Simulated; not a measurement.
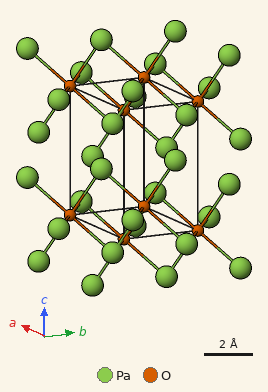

This is the input geometry for a relaxation of crystalline Pa₂O (built on the antiCdI2 type) (coarse preliminary run). A ball-and-stick model of the cell of the calculation, seen from a free direction.

Case: volume 18.393 Å^3/atom.

Theory: DFT LDA, scalar-relativistic, plane waves, PAW.

Input
```yaml
crystal:
  lattice:
    - [3.2361401957, 0.0, 0.0]
    - [-1.6180700979, 2.8025796197, 0.0]
    - [0.0, 0.0, 6.0841071883]
  atoms:
    - { symbol: Pa, position: [0.3333333333, 0.6666666667, 0.2513761139], spin: 0.05 }
    - { symbol: Pa, position: [0.6666666667, 0.3333333333, 0.7486238861], spin: 0.05 }
    - { symbol: O, position: [0.0, 0.0, 0.0] }
basis:
  ecutwfc: 420
  ecutrho_ratio: 4
kpoints:
  mp_grid: { grid: [6, 6, 4] }
hamiltonian:
  xc: lda
scf:
  occupations: { method: gaussian, width: 0.05 }
output:
  forces: true
  stress: true
  eigenvalues: true
  populations: true
magnetization:
  spin_polarized: true
relax:
  f_tol: 0.01
  max_steps: 40
  cell: { stress_tol: 0.1, fix: [volume] }
```

Command:
```bash
dft run input.yaml --threads 4 --pin off --max-ram 4096MiB --backend cpu --events-out ev --progress --plain --runs-dir out
```

**What does the optimiser find from here?**

The energy falls by 0.9 meV per cell of the calculation in 2 accepted moves (4 points after the start). The largest force component goes from 0.088 to 0.0055 eV/Å. Pressure: 0.03 GPa at the start and −0.37 GPa at the end. The line search rejected the trial step at point 1 of the run. At 1 point the geometry stayed and the basis and grid were re-selected for the new cell (energy shift of less than 0.05 meV per cell of the calculation at most each time). The largest moves relative to the cell, 0.006 Å, are those of Pa1 and Pa2. Pa1 goes along +c. O stays in place. The drawn cell changes at constant volume: a = b 3.236 → 3.226 Å (−0.3 %), c 6.084 → 6.121 Å (+0.6 %). Among the contacts that change: Pa1–Pa2 3.584 → 3.607 Å, Pa1–Pa1 3.236 → 3.226 Å, Pa1–O3 2.415 → 2.420 Å. The space group stays P-3m1 (No. 164). The program noted that the starting moments weren't kept.

History of the run:

```tsv
step	E − E(0), meV/atom	largest force component, eV/Å	pressure, GPa	note
0	0.00	0.0881	0.03	
1	0.82	0.2402	-0.79	rejected
2	-0.25	0.0122	-0.23	
3	-0.30	0.0055	-0.37	
4	-0.32	0.0055	-0.37	same geometry, new basis
```

The structure at the end:

```
Pa O
1.0
     3.22641    0.00000    0.00000
    -1.61320    2.79415    0.00000
     0.00000    0.00000    6.12087
Pa O
2 1
Direct
  0.33333 0.66667 0.25232
  0.66667 0.33333 0.74768
  0.00000 0.00000 0.00000
```

Run time: the LDA fixed-volume relaxation behind this (3 atoms in its input) took 15 s of wall time on 4 threads (processor not recorded). The program was a development build.
